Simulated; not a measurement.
# States layer by layer in blue phosphorene bilayer

The density of states of blue phosphorene bilayer, projected onto the atoms of each layer (PBE-D3(BJ), 54 × 54 k-points in the plane). Symbols along the top name the layers, the dashed line is the valence edge. The brightest or darkest 1 % of values share one colour.

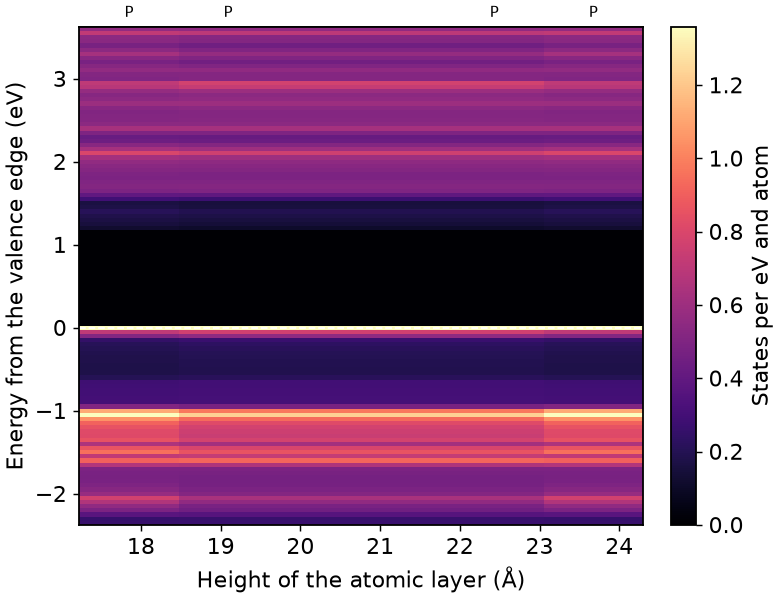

On this mesh of k-points the gap is 1.15 eV, and no layer has states in it.

Values given without a source come from calculations.

The run (SCF, bands and DOS, PBE-D3(BJ), P, 4 atoms, k-mesh 54×54×1, cutoff 420 eV) took 55 s on 4 threads of Arm Neoverse V1, shared host.
